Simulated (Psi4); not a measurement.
# Run report: P$_{2}$, excited-state calculation (part 2 of 2)

Continued. System: P$_{2}$ (diphosphorus). Method: CIS/cc-pwCVDZ, RHF, ZORA (Psi4 1.11). 

Geometry of the input (Å):
```
P  0.0000  0.0000  0.0000
P  0.0000  0.0000  1.8934
```

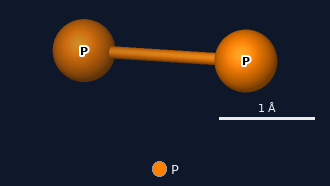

*The structure as given in the input (ball-and-stick view, seen at a tilt).*

## Log, continued
```
  Variable Map:
  ----------------------------------------------------------------------------
  "CURRENT ENERGY"                                                  =>    -683.950168207226
  "CURRENT REFERENCE ENERGY"                                        =>    -683.950168207226
  "DD SOLVATION ENERGY"                                             =>       0.000000000000
  "HF KINETIC ENERGY"                                               =>     682.654647166637
  "HF POTENTIAL ENERGY"                                             =>   -1366.604815373862
  "HF TOTAL ENERGY"                                                 =>    -683.950168207226
  "HF VIRIAL RATIO"                                                 =>       2.001897769313
  "NUCLEAR REPULSION ENERGY"                                        =>      62.884162141373
  "ONE-ELECTRON ENERGY"                                             =>   -1071.631927138306
  "PCM POLARIZATION ENERGY"                                         =>       0.000000000000
  "PE ENERGY"                                                       =>       0.000000000000
  "SCF ITERATION ENERGY"                                            =>    -683.950168207226
  "SCF ITERATIONS"                                                  =>       6.000000000000
  "SCF TOTAL ENERGY"                                                =>    -683.950168207226
  "TD-HF ROOT 0 (A) -> ROOT 1 (A) EXCITATION ENERGY"                =>       0.120016171302
  "TD-HF ROOT 0 (A) -> ROOT 1 (A) OSCILLATOR STRENGTH (LEN)"        =>       0.000000000000
  "TD-HF ROOT 0 (A) -> ROOT 1 (A) OSCILLATOR STRENGTH (VEL)"        =>       0.000000000000
  "TD-HF ROOT 0 (A) -> ROOT 1 (A) ROTATORY STRENGTH (LEN)"          =>      -0.000000000000
  "TD-HF ROOT 0 (A) -> ROOT 1 (A) ROTATORY STRENGTH (VEL)"          =>      -0.000000000000
  "TD-HF ROOT 0 (A) -> ROOT 2 (A) EXCITATION ENERGY"                =>       0.132039072909
  "TD-HF ROOT 0 (A) -> ROOT 2 (A) OSCILLATOR STRENGTH (LEN)"        =>       0.000000000000
  "TD-HF ROOT 0 (A) -> ROOT 2 (A) OSCILLATOR STRENGTH (VEL)"        =>       0.000000000000
  "TD-HF ROOT 0 (A) -> ROOT 2 (A) ROTATORY STRENGTH (LEN)"          =>      -0.000000000000
  "TD-HF ROOT 0 (A) -> ROOT 2 (A) ROTATORY STRENGTH (VEL)"          =>      -0.000000000000
  "TD-HF ROOT 0 (A) -> ROOT 3 (A) EXCITATION ENERGY"                =>       0.132039072909
  "TD-HF ROOT 0 (A) -> ROOT 3 (A) OSCILLATOR STRENGTH (LEN)"        =>       0.000000000000
  "TD-HF ROOT 0 (A) -> ROOT 3 (A) OSCILLATOR STRENGTH (VEL)"        =>       0.000000000000
  "TD-HF ROOT 0 (A) -> ROOT 3 (A) ROTATORY STRENGTH (LEN)"          =>      -0.000000000000
  "TD-HF ROOT 0 (A) -> ROOT 3 (A) ROTATORY STRENGTH (VEL)"          =>      -0.000000000000
  "TD-HF ROOT 0 (IN A) -> ROOT 1 (IN A) EXCITATION ENERGY"          =>       0.120016171302
  "TD-HF ROOT 0 (IN A) -> ROOT 1 (IN A) OSCILLATOR STRENGTH (LEN)"  =>       0.000000000000
  "TD-HF ROOT 0 (IN A) -> ROOT 1 (IN A) OSCILLATOR STRENGTH (VEL)"  =>       0.000000000000
  "TD-HF ROOT 0 (IN A) -> ROOT 1 (IN A) ROTATORY STRENGTH (LEN)"    =>      -0.000000000000
  "TD-HF ROOT 0 (IN A) -> ROOT 1 (IN A) ROTATORY STRENGTH (VEL)"    =>      -0.000000000000
  "TD-HF ROOT 0 (IN A) -> ROOT 2 (IN A) EXCITATION ENERGY"          =>       0.132039072909
  "TD-HF ROOT 0 (IN A) -> ROOT 2 (IN A) OSCILLATOR STRENGTH (LEN)"  =>       0.000000000000
  "TD-HF ROOT 0 (IN A) -> ROOT 2 (IN A) OSCILLATOR STRENGTH (VEL)"  =>       0.000000000000
  "TD-HF ROOT 0 (IN A) -> ROOT 2 (IN A) ROTATORY STRENGTH (LEN)"    =>      -0.000000000000
  "TD-HF ROOT 0 (IN A) -> ROOT 2 (IN A) ROTATORY STRENGTH (VEL)"    =>      -0.000000000000
  "TD-HF ROOT 0 (IN A) -> ROOT 3 (IN A) EXCITATION ENERGY"          =>       0.132039072909
  "TD-HF ROOT 0 (IN A) -> ROOT 3 (IN A) OSCILLATOR STRENGTH (LEN)"  =>       0.000000000000
  "TD-HF ROOT 0 (IN A) -> ROOT 3 (IN A) OSCILLATOR STRENGTH (VEL)"  =>       0.000000000000
  "TD-HF ROOT 0 (IN A) -> ROOT 3 (IN A) ROTATORY STRENGTH (LEN)"    =>      -0.000000000000
  "TD-HF ROOT 0 (IN A) -> ROOT 3 (IN A) ROTATORY STRENGTH (VEL)"    =>      -0.000000000000
  "TD-HF ROOT 0 -> ROOT 1 EXCITATION ENERGY"                        =>       0.120016171302
  "TD-HF ROOT 0 -> ROOT 1 EXCITATION ENERGY - A TRANSITION"         =>       0.120016171302
  "TD-HF ROOT 0 -> ROOT 1 OSCILLATOR STRENGTH (LEN)"                =>       0.000000000000
  "TD-HF ROOT 0 -> ROOT 1 OSCILLATOR STRENGTH (LEN) - A TRANSITION" =>       0.000000000000
  "TD-HF ROOT 0 -> ROOT 1 OSCILLATOR STRENGTH (VEL)"                =>       0.000000000000
  "TD-HF ROOT 0 -> ROOT 1 OSCILLATOR STRENGTH (VEL) - A TRANSITION" =>       0.000000000000
  "TD-HF ROOT 0 -> ROOT 1 ROTATORY STRENGTH (LEN)"                  =>      -0.000000000000
  "TD-HF ROOT 0 -> ROOT 1 ROTATORY STRENGTH (LEN) - A TRANSITION"   =>      -0.000000000000
  "TD-HF ROOT 0 -> ROOT 1 ROTATORY STRENGTH (VEL)"                  =>      -0.000000000000
  "TD-HF ROOT 0 -> ROOT 1 ROTATORY STRENGTH (VEL) - A TRANSITION"   =>      -0.000000000000
  "TD-HF ROOT 0 -> ROOT 2 EXCITATION ENERGY"                        =>       0.132039072909
  "TD-HF ROOT 0 -> ROOT 2 EXCITATION ENERGY - A TRANSITION"         =>       0.132039072909
  "TD-HF ROOT 0 -> ROOT 2 OSCILLATOR STRENGTH (LEN)"                =>       0.000000000000
  "TD-HF ROOT 0 -> ROOT 2 OSCILLATOR STRENGTH (LEN) - A TRANSITION" =>       0.000000000000
  "TD-HF ROOT 0 -> ROOT 2 OSCILLATOR STRENGTH (VEL)"                =>       0.000000000000
  "TD-HF ROOT 0 -> ROOT 2 OSCILLATOR STRENGTH (VEL) - A TRANSITION" =>       0.000000000000
  "TD-HF ROOT 0 -> ROOT 2 ROTATORY STRENGTH (LEN)"                  =>      -0.000000000000
  "TD-HF ROOT 0 -> ROOT 2 ROTATORY STRENGTH (LEN) - A TRANSITION"   =>      -0.000000000000
  "TD-HF ROOT 0 -> ROOT 2 ROTATORY STRENGTH (VEL)"                  =>      -0.000000000000
  "TD-HF ROOT 0 -> ROOT 2 ROTATORY STRENGTH (VEL) - A TRANSITION"   =>      -0.000000000000
  "TD-HF ROOT 0 -> ROOT 3 EXCITATION ENERGY"                        =>       0.132039072909
  "TD-HF ROOT 0 -> ROOT 3 EXCITATION ENERGY - A TRANSITION"         =>       0.132039072909
  "TD-HF ROOT 0 -> ROOT 3 OSCILLATOR STRENGTH (LEN)"                =>       0.000000000000
  "TD-HF ROOT 0 -> ROOT 3 OSCILLATOR STRENGTH (LEN) - A TRANSITION" =>       0.000000000000
  "TD-HF ROOT 0 -> ROOT 3 OSCILLATOR STRENGTH (VEL)"                =>       0.000000000000
  "TD-HF ROOT 0 -> ROOT 3 OSCILLATOR STRENGTH (VEL) - A TRANSITION" =>       0.000000000000
  "TD-HF ROOT 0 -> ROOT 3 ROTATORY STRENGTH (LEN)"                  =>      -0.000000000000
  "TD-HF ROOT 0 -> ROOT 3 ROTATORY STRENGTH (LEN) - A TRANSITION"   =>      -0.000000000000
  "TD-HF ROOT 0 -> ROOT 3 ROTATORY STRENGTH (VEL)"                  =>      -0.000000000000
  "TD-HF ROOT 0 -> ROOT 3 ROTATORY STRENGTH (VEL) - A TRANSITION"   =>      -0.000000000000
  "TD-HF ROOT 1 (A) TOTAL ENERGY"                                   =>    -683.830152035924
  "TD-HF ROOT 1 (IN A) TOTAL ENERGY"                                =>    -683.830152035924
  "TD-HF ROOT 1 TOTAL ENERGY"                                       =>    -683.830152035924
  "TD-HF ROOT 1 TOTAL ENERGY - A TRANSITION"                        =>    -683.830152035924
  "TD-HF ROOT 2 (A) TOTAL ENERGY"                                   =>    -683.818129134316
  "TD-HF ROOT 2 (IN A) TOTAL ENERGY"                                =>    -683.818129134316
  "TD-HF ROOT 2 TOTAL ENERGY"                                       =>    -683.818129134316
  "TD-HF ROOT 2 TOTAL ENERGY - A TRANSITION"                        =>    -683.818129134316
  "TD-HF ROOT 3 (A) TOTAL ENERGY"                                   =>    -683.818129134316
  "TD-HF ROOT 3 (IN A) TOTAL ENERGY"                                =>    -683.818129134316
  "TD-HF ROOT 3 TOTAL ENERGY"                                       =>    -683.818129134316
  "TD-HF ROOT 3 TOTAL ENERGY - A TRANSITION"                        =>    -683.818129134316
  "TWO-ELECTRON ENERGY"                                             =>     324.797596789707

  Array Variable Map:
  ----------------------------------------------------------------------------
  "CURRENT DIPOLE"                                                  =>       0.000000000000 ... -0.000000000014 1 by 3
  "SCF DIPOLE"                                                      =>       0.000000000000 ... -0.000000000014 1 by 3
  "SCF TOTAL ENERGIES"                                              =>    -683.298623350738 ... -683.950168207226 1 by 7
  "TD-HF ROOT 0 (A) -> ROOT 1 (A) ELECTRIC TRANSITION DIPOLE MOMENT (LEN)" =>      -0.000000012892 ... 0.000000000000 1 by 3
  "TD-HF ROOT 0 (A) -> ROOT 1 (A) ELECTRIC TRANSITION DIPOLE MOMENT (VEL)" =>       0.000000007389 ... 0.000000000000 1 by 3
  "TD-HF ROOT 0 (A) -> ROOT 1 (A) LEFT EIGENVECTOR ALPHA"           =>       0.000000000000 ... 0.000000000000 15 by 39
  "TD-HF ROOT 0 (A) -> ROOT 1 (A) LEFT EIGENVECTOR BETA"            =>       0.000000000000 ... 0.000000000000 15 by 39
  "TD-HF ROOT 0 (A) -> ROOT 1 (A) MAGNETIC TRANSITION DIPOLE MOMENT (VEL)" =>       0.000000000000 ... -0.000000000000 1 by 3
  "TD-HF ROOT 0 (A) -> ROOT 1 (A) RIGHT EIGENVECTOR ALPHA"          =>       0.000000000000 ... 0.000000000000 15 by 39
  "TD-HF ROOT 0 (A) -> ROOT 1 (A) RIGHT EIGENVECTOR BETA"           =>       0.000000000000 ... 0.000000000000 15 by 39
  "TD-HF ROOT 0 (A) -> ROOT 2 (A) ELECTRIC TRANSITION DIPOLE MOMENT (LEN)" =>      -0.000000025279 ... 0.000000000117 1 by 3
  "TD-HF ROOT 0 (A) -> ROOT 2 (A) ELECTRIC TRANSITION DIPOLE MOMENT (VEL)" =>       0.000000003397 ... 0.000000000022 1 by 3
  "TD-HF ROOT 0 (A) -> ROOT 2 (A) LEFT EIGENVECTOR ALPHA"           =>       0.000000000000 ... -0.000000000000 15 by 39
  "TD-HF ROOT 0 (A) -> ROOT 2 (A) LEFT EIGENVECTOR BETA"            =>       0.000000000000 ... -0.000000000000 15 by 39
  "TD-HF ROOT 0 (A) -> ROOT 2 (A) MAGNETIC TRANSITION DIPOLE MOMENT (VEL)" =>       0.000000000000 ... 0.000000000000 1 by 3
  "TD-HF ROOT 0 (A) -> ROOT 2 (A) RIGHT EIGENVECTOR ALPHA"          =>       0.000000000000 ... -0.000000000000 15 by 39
  "TD-HF ROOT 0 (A) -> ROOT 2 (A) RIGHT EIGENVECTOR BETA"           =>       0.000000000000 ... -0.000000000000 15 by 39
  "TD-HF ROOT 0 (A) -> ROOT 3 (A) ELECTRIC TRANSITION DIPOLE MOMENT (LEN)" =>       0.000000012324 ... 0.000000001070 1 by 3
  "TD-HF ROOT 0 (A) -> ROOT 3 (A) ELECTRIC TRANSITION DIPOLE MOMENT (VEL)" =>      -0.000000001664 ... 0.000000000200 1 by 3
  "TD-HF ROOT 0 (A) -> ROOT 3 (A) LEFT EIGENVECTOR ALPHA"           =>       0.000000000000 ... 0.000000000000 15 by 39
  "TD-HF ROOT 0 (A) -> ROOT 3 (A) LEFT EIGENVECTOR BETA"            =>       0.000000000000 ... 0.000000000000 15 by 39
  "TD-HF ROOT 0 (A) -> ROOT 3 (A) MAGNETIC TRANSITION DIPOLE MOMENT (VEL)" =>      -0.000000000000 ... -0.000000000000 1 by 3
  "TD-HF ROOT 0 (A) -> ROOT 3 (A) RIGHT EIGENVECTOR ALPHA"          =>       0.000000000000 ... 0.000000000000 15 by 39
  "TD-HF ROOT 0 (A) -> ROOT 3 (A) RIGHT EIGENVECTOR BETA"           =>       0.000000000000 ... 0.000000000000 15 by 39
  "TD-HF ROOT 0 (IN A) -> ROOT 1 (IN A) ELECTRIC TRANSITION DIPOLE MOMENT (LEN)" =>      -0.000000012892 ... 0.000000000000 1 by 3
  "TD-HF ROOT 0 (IN A) -> ROOT 1 (IN A) ELECTRIC TRANSITION DIPOLE MOMENT (VEL)" =>       0.000000007389 ... 0.000000000000 1 by 3
  "TD-HF ROOT 0 (IN A) -> ROOT 1 (IN A) LEFT EIGENVECTOR ALPHA"     =>       0.000000000000 ... 0.000000000000 15 by 39
  "TD-HF ROOT 0 (IN A) -> ROOT 1 (IN A) LEFT EIGENVECTOR BETA"      =>       0.000000000000 ... 0.000000000000 15 by 39
  "TD-HF ROOT 0 (IN A) -> ROOT 1 (IN A) MAGNETIC TRANSITION DIPOLE MOMENT (VEL)" =>       0.000000000000 ... -0.000000000000 1 by 3
  "TD-HF ROOT 0 (IN A) -> ROOT 1 (IN A) RIGHT EIGENVECTOR ALPHA"    =>       0.000000000000 ... 0.000000000000 15 by 39
  "TD-HF ROOT 0 (IN A) -> ROOT 1 (IN A) RIGHT EIGENVECTOR BETA"     =>       0.000000000000 ... 0.000000000000 15 by 39
  "TD-HF ROOT 0 (IN A) -> ROOT 2 (IN A) ELECTRIC TRANSITION DIPOLE MOMENT (LEN)" =>      -0.000000025279 ... 0.000000000117 1 by 3
  "TD-HF ROOT 0 (IN A) -> ROOT 2 (IN A) ELECTRIC TRANSITION DIPOLE MOMENT (VEL)" =>       0.000000003397 ... 0.000000000022 1 by 3
  "TD-HF ROOT 0 (IN A) -> ROOT 2 (IN A) LEFT EIGENVECTOR ALPHA"     =>       0.000000000000 ... -0.000000000000 15 by 39
  "TD-HF ROOT 0 (IN A) -> ROOT 2 (IN A) LEFT EIGENVECTOR BETA"      =>       0.000000000000 ... -0.000000000000 15 by 39
  "TD-HF ROOT 0 (IN A) -> ROOT 2 (IN A) MAGNETIC TRANSITION DIPOLE MOMENT (VEL)" =>       0.000000000000 ... 0.000000000000 1 by 3
  "TD-HF ROOT 0 (IN A) -> ROOT 2 (IN A) RIGHT EIGENVECTOR ALPHA"    =>       0.000000000000 ... -0.000000000000 15 by 39
  "TD-HF ROOT 0 (IN A) -> ROOT 2 (IN A) RIGHT EIGENVECTOR BETA"     =>       0.000000000000 ... -0.000000000000 15 by 39
  "TD-HF ROOT 0 (IN A) -> ROOT 3 (IN A) ELECTRIC TRANSITION DIPOLE MOMENT (LEN)" =>       0.000000012324 ... 0.000000001070 1 by 3
  "TD-HF ROOT 0 (IN A) -> ROOT 3 (IN A) ELECTRIC TRANSITION DIPOLE MOMENT (VEL)" =>      -0.000000001664 ... 0.000000000200 1 by 3
  "TD-HF ROOT 0 (IN A) -> ROOT 3 (IN A) LEFT EIGENVECTOR ALPHA"     =>       0.000000000000 ... 0.000000000000 15 by 39
  "TD-HF ROOT 0 (IN A) -> ROOT 3 (IN A) LEFT EIGENVECTOR BETA"      =>       0.000000000000 ... 0.000000000000 15 by 39
  "TD-HF ROOT 0 (IN A) -> ROOT 3 (IN A) MAGNETIC TRANSITION DIPOLE MOMENT (VEL)" =>      -0.000000000000 ... -0.000000000000 1 by 3
  "TD-HF ROOT 0 (IN A) -> ROOT 3 (IN A) RIGHT EIGENVECTOR ALPHA"    =>       0.000000000000 ... 0.000000000000 15 by 39
  "TD-HF ROOT 0 (IN A) -> ROOT 3 (IN A) RIGHT EIGENVECTOR BETA"     =>       0.000000000000 ... 0.000000000000 15 by 39
  "TD-HF ROOT 0 -> ROOT 1 ELECTRIC TRANSITION DIPOLE MOMENT (LEN)"  =>      -0.000000012892 ... 0.000000000000 1 by 3
  "TD-HF ROOT 0 -> ROOT 1 ELECTRIC TRANSITION DIPOLE MOMENT (LEN) - A TRANSITION" =>      -0.000000012892 ... 0.000000000000 1 by 3
  "TD-HF ROOT 0 -> ROOT 1 ELECTRIC TRANSITION DIPOLE MOMENT (VEL)"  =>       0.000000007389 ... 0.000000000000 1 by 3
  "TD-HF ROOT 0 -> ROOT 1 ELECTRIC TRANSITION DIPOLE MOMENT (VEL) - A TRANSITION" =>       0.000000007389 ... 0.000000000000 1 by 3
  "TD-HF ROOT 0 -> ROOT 1 LEFT EIGENVECTOR ALPHA"                   =>       0.000000000000 ... 0.000000000000 15 by 39
  "TD-HF ROOT 0 -> ROOT 1 LEFT EIGENVECTOR ALPHA - A TRANSITION"    =>       0.000000000000 ... 0.000000000000 15 by 39
  "TD-HF ROOT 0 -> ROOT 1 LEFT EIGENVECTOR BETA"                    =>       0.000000000000 ... 0.000000000000 15 by 39
  "TD-HF ROOT 0 -> ROOT 1 LEFT EIGENVECTOR BETA - A TRANSITION"     =>       0.000000000000 ... 0.000000000000 15 by 39
  "TD-HF ROOT 0 -> ROOT 1 MAGNETIC TRANSITION DIPOLE MOMENT (VEL)"  =>       0.000000000000 ... -0.000000000000 1 by 3
  "TD-HF ROOT 0 -> ROOT 1 MAGNETIC TRANSITION DIPOLE MOMENT (VEL) - A TRANSITION" =>       0.000000000000 ... -0.000000000000 1 by 3
  "TD-HF ROOT 0 -> ROOT 1 RIGHT EIGENVECTOR ALPHA"                  =>       0.000000000000 ... 0.000000000000 15 by 39
  "TD-HF ROOT 0 -> ROOT 1 RIGHT EIGENVECTOR ALPHA - A TRANSITION"   =>       0.000000000000 ... 0.000000000000 15 by 39
  "TD-HF ROOT 0 -> ROOT 1 RIGHT EIGENVECTOR BETA"                   =>       0.000000000000 ... 0.000000000000 15 by 39
  "TD-HF ROOT 0 -> ROOT 1 RIGHT EIGENVECTOR BETA - A TRANSITION"    =>       0.000000000000 ... 0.000000000000 15 by 39
  "TD-HF ROOT 0 -> ROOT 2 ELECTRIC TRANSITION DIPOLE MOMENT (LEN)"  =>      -0.000000025279 ... 0.000000000117 1 by 3
  "TD-HF ROOT 0 -> ROOT 2 ELECTRIC TRANSITION DIPOLE MOMENT (LEN) - A TRANSITION" =>      -0.000000025279 ... 0.000000000117 1 by 3
  "TD-HF ROOT 0 -> ROOT 2 ELECTRIC TRANSITION DIPOLE MOMENT (VEL)"  =>       0.000000003397 ... 0.000000000022 1 by 3
  "TD-HF ROOT 0 -> ROOT 2 ELECTRIC TRANSITION DIPOLE MOMENT (VEL) - A TRANSITION" =>       0.000000003397 ... 0.000000000022 1 by 3
  "TD-HF ROOT 0 -> ROOT 2 LEFT EIGENVECTOR ALPHA"                   =>       0.000000000000 ... -0.000000000000 15 by 39
  "TD-HF ROOT 0 -> ROOT 2 LEFT EIGENVECTOR ALPHA - A TRANSITION"    =>       0.000000000000 ... -0.000000000000 15 by 39
  "TD-HF ROOT 0 -> ROOT 2 LEFT EIGENVECTOR BETA"                    =>       0.000000000000 ... -0.000000000000 15 by 39
  "TD-HF ROOT 0 -> ROOT 2 LEFT EIGENVECTOR BETA - A TRANSITION"     =>       0.000000000000 ... -0.000000000000 15 by 39
  "TD-HF ROOT 0 -> ROOT 2 MAGNETIC TRANSITION DIPOLE MOMENT (VEL)"  =>       0.000000000000 ... 0.000000000000 1 by 3
  "TD-HF ROOT 0 -> ROOT 2 MAGNETIC TRANSITION DIPOLE MOMENT (VEL) - A TRANSITION" =>       0.000000000000 ... 0.000000000000 1 by 3
  "TD-HF ROOT 0 -> ROOT 2 RIGHT EIGENVECTOR ALPHA"                  =>       0.000000000000 ... -0.000000000000 15 by 39
  "TD-HF ROOT 0 -> ROOT 2 RIGHT EIGENVECTOR ALPHA - A TRANSITION"   =>       0.000000000000 ... -0.000000000000 15 by 39
  "TD-HF ROOT 0 -> ROOT 2 RIGHT EIGENVECTOR BETA"                   =>       0.000000000000 ... -0.000000000000 15 by 39
  "TD-HF ROOT 0 -> ROOT 2 RIGHT EIGENVECTOR BETA - A TRANSITION"    =>       0.000000000000 ... -0.000000000000 15 by 39
  "TD-HF ROOT 0 -> ROOT 3 ELECTRIC TRANSITION DIPOLE MOMENT (LEN)"  =>       0.000000012324 ... 0.000000001070 1 by 3
  "TD-HF ROOT 0 -> ROOT 3 ELECTRIC TRANSITION DIPOLE MOMENT (LEN) - A TRANSITION" =>       0.000000012324 ... 0.000000001070 1 by 3
  "TD-HF ROOT 0 -> ROOT 3 ELECTRIC TRANSITION DIPOLE MOMENT (VEL)"  =>      -0.000000001664 ... 0.000000000200 1 by 3
  "TD-HF ROOT 0 -> ROOT 3 ELECTRIC TRANSITION DIPOLE MOMENT (VEL) - A TRANSITION" =>      -0.000000001664 ... 0.000000000200 1 by 3
  "TD-HF ROOT 0 -> ROOT 3 LEFT EIGENVECTOR ALPHA"                   =>       0.000000000000 ... 0.000000000000 15 by 39
  "TD-HF ROOT 0 -> ROOT 3 LEFT EIGENVECTOR ALPHA - A TRANSITION"    =>       0.000000000000 ... 0.000000000000 15 by 39
  "TD-HF ROOT 0 -> ROOT 3 LEFT EIGENVECTOR BETA"                    =>       0.000000000000 ... 0.000000000000 15 by 39
  "TD-HF ROOT 0 -> ROOT 3 LEFT EIGENVECTOR BETA - A TRANSITION"     =>       0.000000000000 ... 0.000000000000 15 by 39
  "TD-HF ROOT 0 -> ROOT 3 MAGNETIC TRANSITION DIPOLE MOMENT (VEL)"  =>      -0.000000000000 ... -0.000000000000 1 by 3
  "TD-HF ROOT 0 -> ROOT 3 MAGNETIC TRANSITION DIPOLE MOMENT (VEL) - A TRANSITION" =>      -0.000000000000 ... -0.000000000000 1 by 3
  "TD-HF ROOT 0 -> ROOT 3 RIGHT EIGENVECTOR ALPHA"                  =>       0.000000000000 ... 0.000000000000 15 by 39
  "TD-HF ROOT 0 -> ROOT 3 RIGHT EIGENVECTOR ALPHA - A TRANSITION"   =>       0.000000000000 ... 0.000000000000 15 by 39
  "TD-HF ROOT 0 -> ROOT 3 RIGHT EIGENVECTOR BETA"                   =>       0.000000000000 ... 0.000000000000 15 by 39
  "TD-HF ROOT 0 -> ROOT 3 RIGHT EIGENVECTOR BETA - A TRANSITION"    =>       0.000000000000 ... 0.000000000000 15 by 39

    Psi4 run time: 0:00:08.94
```

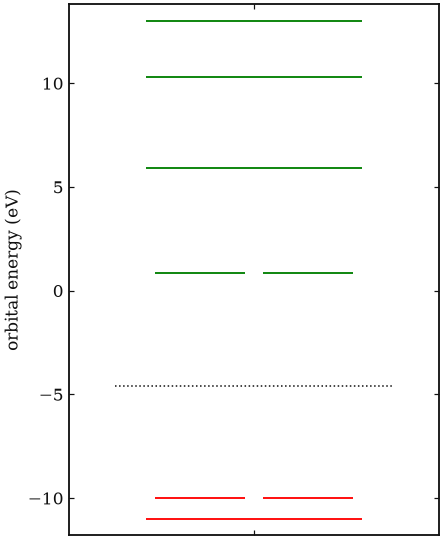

*Orbital energies near the frontier (SCF reference); the dotted line parts filled from empty levels, and levels within 0.02 eV of each other stand side by side.*

Highest filled −10.00 eV, lowest empty 0.84 eV, 10.84 eV apart.

## Key numbers

- outcome: converged
- total energy: −683.950168 hartree
- basis functions: 54
- HOMO of the SCF reference: −10.00 eV
- LUMO of the SCF reference: 0.84 eV
- lowest excitation: 3.27 eV
- wall time: 11 s
- peak memory: 0.26 GiB

## Remarks

Settings noted for this run: screening set to csam; s_orthogonalization set to symmetric.

Hardware used: one thread of Intel Xeon Platinum 8259CL (Skylake/Cascade Lake). The host was shared with other jobs.
